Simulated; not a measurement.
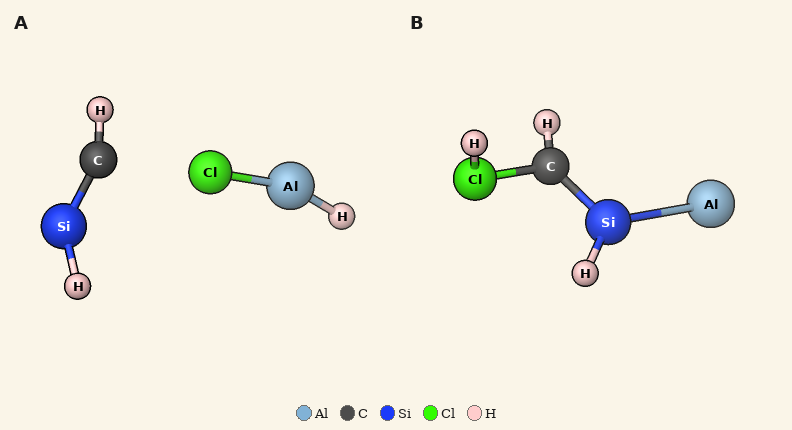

2 stationary structures of one formula. State: charge +1, singlet. Geometries: PBE-D4/def2-SVP. Electronic energies: PBE-D4/def2-SVP, without zero-point energy. No frequency run is at hand to confirm each as a minimum. Each is one conformer, not always the lowest.

Rank them by energy, lowest first.

Answer. B is lowest (C1); A lies 25.7 kJ/mol above it (C1).

Cost: of two timed runs behind this (inputs of 7 atoms), the shorter took 28 s of wall time and the longer 67 s, on 2 threads of Arm Neoverse V1. The hosts were shared, so the times are rough. The program was a development build.
